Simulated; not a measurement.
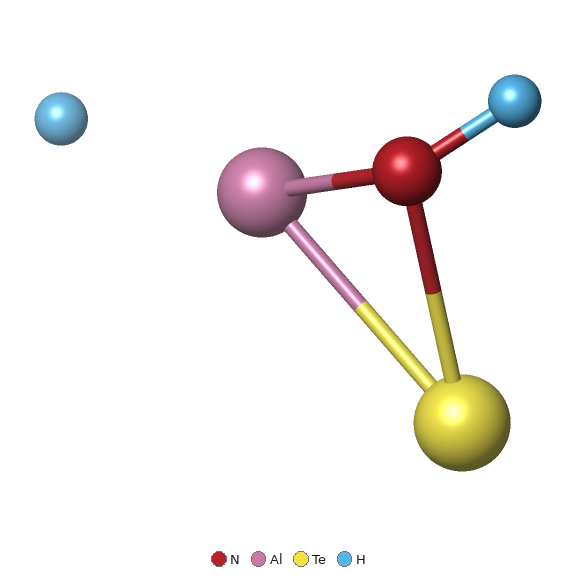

Geometry: moved along internal coordinates away from the minimum. Properties computed with RHF-CCSD(T), frozen core with filled d shells/def2-TZVPP, core potentials on Te.

**Give the T1 diagnostic at this level.**

0.019.

The run behind this (5 atoms in its input) took 14 s of wall time on 2 threads (processor not recorded). The program was a development build.
